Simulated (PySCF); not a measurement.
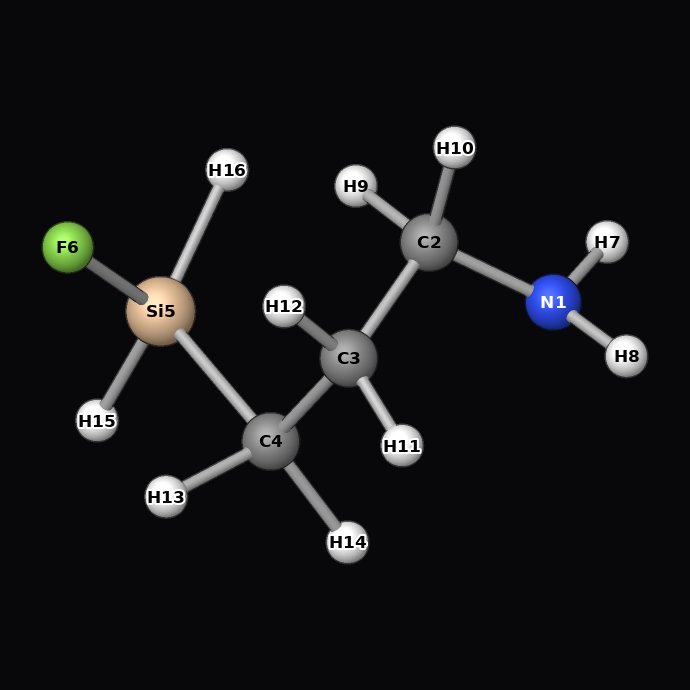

The questions are on isotropic NMR shieldings of the C atoms. Geometry: a distorted geometry made from a computed GFN2-xTB structure, not a minimum. Method: GIAO PBE0/pcSseg-1 NMR shielding, non-relativistic, gas phase (PySCF 2.14.0).

Give the isotropic NMR shieldings of the C atoms atom by atom.

```tsv
atom	σ (ppm)
C2	118.7
C3	157.4
C4	115.2
```

The PBE0/pcSseg-1 NMR shielding run behind this (16 atoms in its input) took 34 s of wall time on one thread of Arm Neoverse N1, with a peak memory of 0.73 GiB. The host was shared with other jobs, which can slow a run.
